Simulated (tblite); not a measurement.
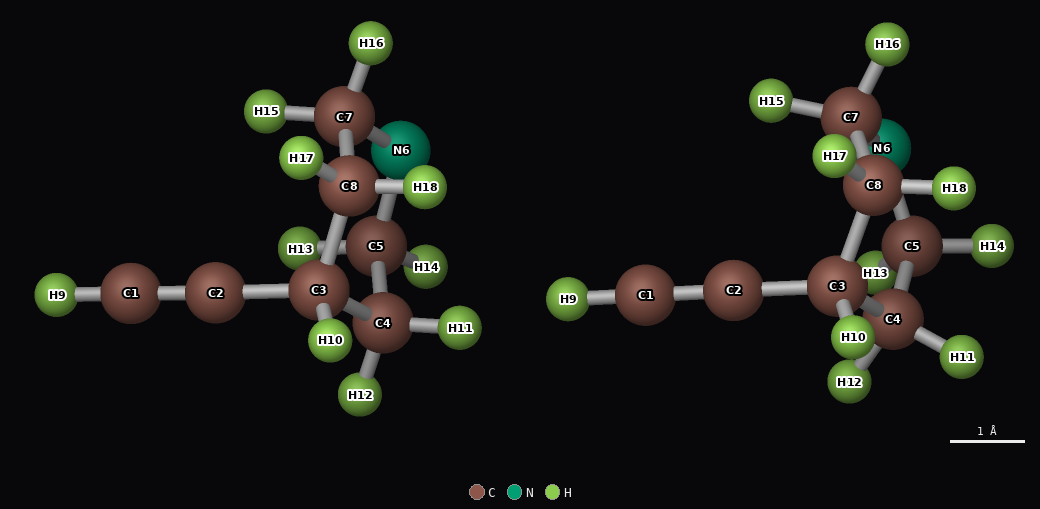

Two geometries of C$_{7}$H$_{10}$N (multiplicity 2), drawn at one scale. One is the start of a relaxation, the other its converged end. A ball-and-stick model, seen from a free direction.

Computed with GFN2-xTB geometry optimisation, gas phase (tblite 0.8.0). 

Which geometry has the lower energy?

The left one is the relaxed one. H13 moves most after the best rigid fit: 1.00 Å. Largest moves by element: H 1.00 Å, N 0.57 Å, C 0.21 Å. Among the contacts that change: C7–C8 1.478 → 1.546 Å, C4–C5 1.485 → 1.546 Å, C4–H12 1.136 → 1.091 Å, C3–C4 1.488 → 1.531 Å. Among the angles between lasting bonds that change: C3–C4–C5 118.1° → 109.7°, H11–C4–H12 102.8° → 108.9°, C5–N6–C7 119.9° → 113.9°. Over 87 geometry steps the energy falls by 51.8 kJ/mol.

Cost: the GFN2-xTB geometry optimisation behind this (18 atoms in its input) needed 0.6 s of wall time on one thread of Arm Neoverse V1, with a peak memory of 0.18 GiB. The host was shared, so the time is rough.
